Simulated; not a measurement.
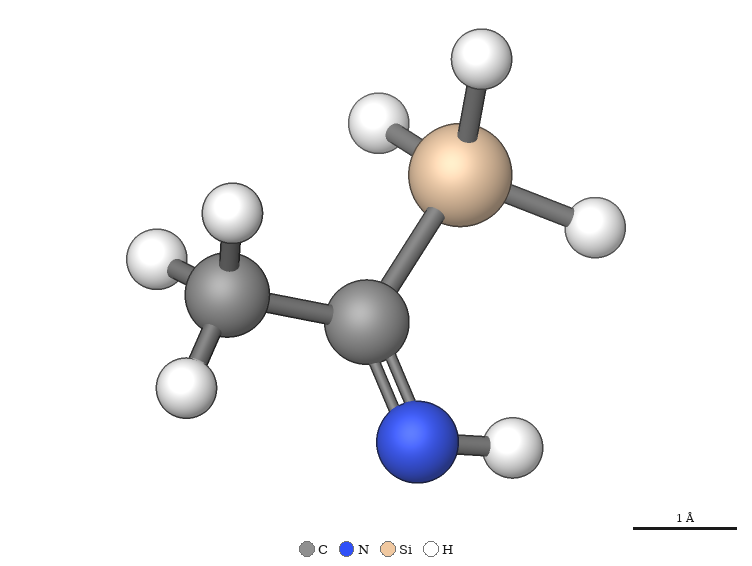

The structure as it stands in the input.

The calculation was set up as follows.

```yaml
crystal:
  periodic: [false, false, false]
  atoms:
    - {symbol: C, position_ang: [-0.872004, 1.262951, -0.047167]}
    - {symbol: C, position_ang: [-0.395180, -0.098655, 0.355151]}
    - {symbol: N, position_ang: [-1.062316, -0.751530, 1.219679]}
    - {symbol: Si, position_ang: [1.186341, -0.774313, -0.454348]}
    - {symbol: H, position_ang: [-0.104816, 2.015703, 0.160486]}
    - {symbol: H, position_ang: [-1.784433, 1.516178, 0.494268]}
    - {symbol: H, position_ang: [-1.065593, 1.299972, -1.123964]}
    - {symbol: H, position_ang: [-0.639697, -1.661143, 1.410677]}
    - {symbol: H, position_ang: [1.447648, -2.124018, 0.110822]}
    - {symbol: H, position_ang: [2.338752, 0.124137, -0.175608]}
    - {symbol: H, position_ang: [1.016901, -0.866481, -1.929394]}
basis:
  gaussian: {orbitals: "6-31G*"}
hamiltonian: {xc: {name: r2SCAN}}
md: {timestep: 1 fs, n_steps: 50, ensemble: nvt_langevin, temperature: 500, initial_velocities: maxwell_boltzmann, friction: 0.01, seed: 592}
```

Command:

```sh
dft run in.yaml --threads 2 --pin off --events-out ev --progress --plain --max-ram 4352MiB
```

Output (its end):

```
mean field -11550.95790670 eV, -424.4898735506 hartree, gradient 2.7e-5 eV, S^2 0.000000; 0 other end points of the search recorded, 0 dependent functions left out
the calculation of the forces begins
reference -11550.95791567 eV, -424.4898738804 hartree; 20, 20 occupied and 58, 58 virtual orbitals, 1028 factors
1028 factors; their error is unknown
mean field -11550.95790670 eV, -424.4898735506 hartree, gradient 1.1e-5 eV, S^2 0.000000; 1 other end points of the search recorded, 0 dependent functions left out
the calculation of the forces begins
reference -11550.95791567 eV, -424.4898738804 hartree; 20, 20 occupied and 58, 58 virtual orbitals, 1028 factors
md step    50: t =    50.00 fs  T =   173.7 K  F+E_penalty+E_count = -11550.95790670 eV  E_kin = 0.246971 eV  (48 SCF iters)
Total energy: -11550.95791567 eV, -424.4898738804 hartree
Atom 0 at    -0.936465     1.265474     0.091877 Å, force    -2.284937    -1.882614    -0.005702 eV/Å
Atom 1 at    -0.410228    -0.182405     0.362041 Å, force    -0.492692     1.301546     1.050915 eV/Å
Atom 2 at    -1.041477    -0.827709     1.289184 Å, force    -0.192978     0.900575    -0.994939 eV/Å
Atom 3 at     1.203297    -0.649504    -0.538270 Å, force     0.495101    -0.638667    -0.230145 eV/Å
Atom 4 at    -0.170343     1.954355     0.432195 Å, force    -0.129284     0.598500     0.059672 eV/Å
Atom 5 at    -1.975687     1.321153     0.627745 Å, force     2.076730     0.308668    -0.455795 eV/Å
Atom 6 at    -1.205343     1.408544    -0.985551 Å, force     0.685974     0.043602     0.524985 eV/Å
Atom 7 at    -0.663000    -1.744142     1.464823 Å, force     0.631886    -0.753036     0.062587 eV/Å
Atom 8 at     1.507275    -2.099246    -0.174692 Å, force     0.046734     0.594260    -0.093195 eV/Å
Atom 9 at     2.459539     0.240913    -0.357348 Å, force    -0.926725    -0.456312     0.162116 eV/Å
Atom 10 at     0.876460    -0.596426    -1.989809 Å, force     0.090191    -0.016523    -0.080501 eV/Å
Dipole moment:     0.225511     0.037276    -0.146601 e Å
```

Self-consistency was reached.

The calculation behind this (11 atoms in its input) needed 2.3 min of wall time on 2 threads of Arm Neoverse V1. The host was shared, and the program was a development build.
